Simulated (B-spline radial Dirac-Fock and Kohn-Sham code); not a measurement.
Protactinium (Z = 91). The calculation used a Dirac–Hartree–Slater potential of the neutral atom, no hole, surface-current nucleus (a radial B-spline solver).

What should this plot look like? Internal conversion coefficients by shell for magnetic multipoles at a transition energy of 73.9 keV (K and L shells).

The shells shown sum to 7.76 (M1), 182 (M2), 4850 (M3), 99700 (M4), 1.65 × 10⁶ (M5). The largest bar is L1 for M1, L1 for M2, L3 for M3, L3 for M4, L3 for M5. The K shell is closed at this energy.

Here it is:

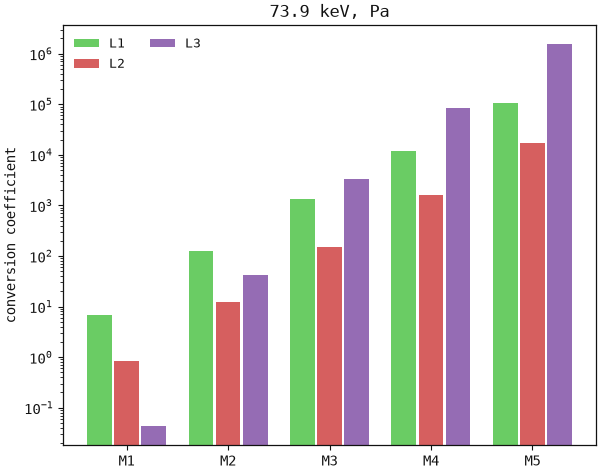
